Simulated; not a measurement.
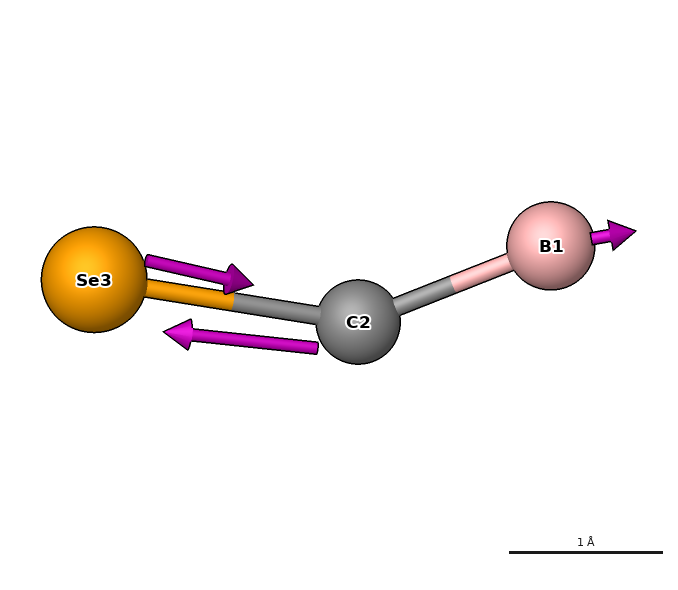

Arrows show the forces on the atoms, 0.3 Å of arrow for 1 eV/Å; forces under a tenth of the largest aren't drawn. The species is neutral and a spin doublet. Level of theory: HSE06 (plane-wave form)-D4/def2-TZVPP.

### On which atom is the force largest, and how large is it?

On C2: 3.49 eV/Å.

### Along which bond is the force strongest?

C2–Se3, now 1.807 Å: the forces pull its atoms together, so a first step downhill shortens it.

List the force components in the frame of the picture (x right, y up, z towards the viewer), in eV/Å.

| atom | Fx | Fy | Fz |
| --- | --- | --- | --- |
| B1 | 1.03 | 0.18 | 0.00 |
| C2 | −3.41 | 0.36 | 0.69 |
| Se3 | 2.38 | −0.54 | −0.69 |

The determinant isn't a pure spin state (⟨S²⟩ up to 1.67).

Cost: the run behind this (3 atoms in its input) took 6.5 s on 4 threads (processor not recorded). The program was a development build.
